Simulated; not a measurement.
# One shape, several levels: [CH3]− (SMILES [CH3-])

We compute a comparison of 6 runs (UHF/6-31G, UPBE0/3-21G, UPBE0/6-31G, wB97M-V/6-31G, CCSDT/6-31G, UCCSD(T)/3-21G) of [CH3]−. 

The calculation is run with an electronic-structure code.

**1. The molecule**

[CH3]−: 4 atoms, total charge -1, spin state singlet. As SMILES, `[CH3-]`. The H2–C1 distance was set to 1.433 Å, away from the relaxed value.

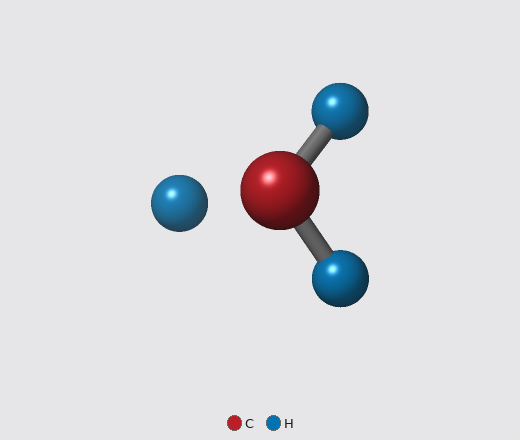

The structure, seen from a chosen angle (carbon red, hydrogen blue).

**2. A single-point energy at UHF/6-31G (run 1)**

Input file job.yaml:

```yaml
crystal:
  periodic: [false, false, false]
  atoms:
    - {symbol: C, position_ang: [-0.242668, -0.448661, 0.254787]}
    - {symbol: H, position_ang: [0.142150, 0.916260, 0.459990]}
    - {symbol: H, position_ang: [-0.863138, -0.375481, -0.706793]}
    - {symbol: H, position_ang: [0.732752, -0.911121, -0.131123]}
basis:
  gaussian:
    orbitals: 6-31G
accuracy: high
hamiltonian:
  xc: hf
total_charge: -1
magnetization:
  spin_polarized: true
```

Run with:

```bash
$ dft run job.yaml --threads 1 --pin off --max-ram 2610MiB --events-out events.jsonl --progress --plain --runs-dir runs
```

What it wrote:

```text
Warning: RAYON_NUM_THREADS=1 ignored (pool sized by the plan → 1); use --threads N
Functional definition: HF
  name "HF"
  exchange = exact_x
  correlation = 0
348 factors; integrals over basis functions are off by at most 1.4e-8 eV
mean field evaluation 1: about -1072.1783 eV, gradient 7.8e0 eV
mean field evaluation 2: about -1072.1785 eV, gradient 7.8e0 eV
mean field evaluation 4: about -1072.6947 eV, gradient 1.0e0 eV
mean field evaluation 8: about -1072.7146 eV, gradient 6.0e-3 eV
mean field -1072.71464262 eV, -39.4215360043 hartree, gradient 2.9e-8 eV, S^2 0.000000; 0 other end points of the search recorded, 0 dependent functions left out
reference -1072.71464262 eV, -39.4215360043 hartree; 5, 5 occupied and 10, 10 virtual orbitals, 348 factors
Total energy: -1072.71464262 eV, -39.4215360043 hartree
```

Wall time 0.08 s (1 thread of Arm Neoverse V1, shared host).

**3. A single-point energy at UPBE0/3-21G (run 2)**

job.yaml: that of step 2 with these lines changed.

```diff
@@ -8,9 +8,6 @@
 basis:
-  gaussian:
-    orbitals: 6-31G
+  gaussian: {orbitals: 3-21G.json}
+total_charge: -1
+magnetization: {spin_polarized: true}
+hamiltonian: {xc: pbe0}
 accuracy: high
-hamiltonian:
-  xc: hf
-total_charge: -1
-magnetization:
-  spin_polarized: true
```

The basis set 3-21G is read from a file made from the Basis Set Exchange's data (not shown).

Run with:

```bash
$ dft run job.yaml --threads 1 --pin off --max-ram 2610MiB --events-out events.jsonl --progress --plain --runs-dir runs
```

What it wrote:

```text
Warning: RAYON_NUM_THREADS=1 ignored (pool sized by the plan → 1); use --threads N
Functional definition: PBE0
  name "PBE0"
  parameter a = 0.25
  parameter kappa = 0.804
  parameter beta = 0.06672455060314922
  exchange = (1 - a)*pbe_x(kappa = kappa, mu = beta*pi^2/3) + a*exact_x
  correlation = pbe_c(beta = beta)
293 factors; integrals over basis functions are off by at most 3.8e-9 eV
mean field evaluation 1: about -1074.1726 eV, gradient 3.2e0 eV
mean field evaluation 2: about -1074.2461 eV, gradient 8.3e-1 eV
mean field evaluation 4: about -1074.2504 eV, gradient 7.8e-2 eV
mean field evaluation 8: about -1074.2428 eV, gradient 1.4e-3 eV
mean field evaluation 16: about -1074.2428 eV, gradient 2.2e-8 eV
mean field -1074.24282812 eV, -39.4776957854 hartree, gradient 2.2e-8 eV, S^2 0.000000; 0 other end points of the search recorded, 0 dependent functions left out
reference -1074.24282911 eV, -39.4776958217 hartree; 5, 5 occupied and 10, 10 virtual orbitals, 293 factors
Total energy: -1074.24282911 eV, -39.4776958217 hartree
```

Run time: 0.74 s. Hardware: 1 thread of Arm Neoverse V1, shared host; peak memory 0.093 GiB.

Runs 3 to 5 aren't shown in full; the table further down has their settings and results.

**4. A single-point energy at UCCSD(T)/3-21G (run 6)**

Input file input.yaml:

```yaml
crystal:
  periodic: [false, false, false]
  atoms:
    - {symbol: C, position_ang: [-0.242668, -0.448661, 0.254787]}
    - {symbol: H, position_ang: [0.142150, 0.916260, 0.459990]}
    - {symbol: H, position_ang: [-0.863138, -0.375481, -0.706793]}
    - {symbol: H, position_ang: [0.732752, -0.911121, -0.131123]}
basis:
  gaussian:
    orbitals: 3-21G.json
correlation:
  method: ccsd_t
  frozen_orbitals: {C: 1, H: 0}
scf:
  omitted_lower_state_checks: [cluster_reference, increment]
magnetization:
  spin_polarized: true
accuracy: high
total_charge: -1
```

The basis set 3-21G is read from a file made from the Basis Set Exchange's data (not shown).

Run with:

```bash
$ dft run input.yaml --threads 1 --pin off --max-ram 2610MiB --events-out events.jsonl --progress --plain --runs-dir runs
```

What it wrote, shortened:

```text
Warning: RAYON_NUM_THREADS=1 ignored (pool sized by the plan → 1); use --threads N
[... 2 set-up lines as earlier in the session ...]
[...]
293 factors; integrals over basis functions are off by at most 3.8e-9 eV
[...]
mean field -1067.03896555 eV, -39.2129587188 hartree, gradient 2.5e-8 eV, S^2 0.000000; 0 other end points of the search recorded, 0 dependent functions left out
1 core orbitals not correlated: weight in the atoms' cores, before any rotation towards them, 1.000 or more for the frozen orbitals, at most 0.000 for the correlated occupied ones
reference -1067.03896555 eV, -39.2129587188 hartree; 4, 4 occupied and 10, 10 virtual orbitals, 293 factors
second order -2.58232849 eV of doubles, -0.00000000 eV of singles
cycle   1  -2.91489316 eV  change   -3.3e-1 eV  update   5.5e-2
[...]
cycle  20  -3.12071489 eV  change   3.3e-10 eV  update  6.7e-10
perturbative correction -0.07423324 eV, -0.0027280213 hartree
Total energy: -1070.23391368 eV, -39.3303708971 hartree
Checks for a lower state left out: cluster_reference, increment
```

Run time: 0.16 s. Hardware: 1 thread of Arm Neoverse V1, shared host.

**5. All runs side by side**

```
run           level  frozen core orbitals  energy (Eh)  wall time
  1       UHF/6-31G                     –   -39.421536     0.08 s
  2     UPBE0/3-21G                     –   -39.477696     0.74 s
  3     UPBE0/6-31G                     –   -39.691409     0.72 s
  4   wB97M-V/6-31G                     –   -39.710185        6 s
  5     CCSDT/6-31G                     1   -39.543541     0.24 s
  6  UCCSD(T)/3-21G                     1   -39.330371     0.16 s
```

**6. Summary of results**

| quantity | value |
| --- | --- |
| run 6: total energy | -39.33037 Eh |
| run 6: correlation energy (1 core orbital frozen) | -117.4 mEh |
| run 6: (T) correction | -2.73 mEh |
| run 6: T1 diagnostic | 0.011 |

Totals of different functionals can't be ranked against each other. All runs together took 8 s, the longest 6 s.
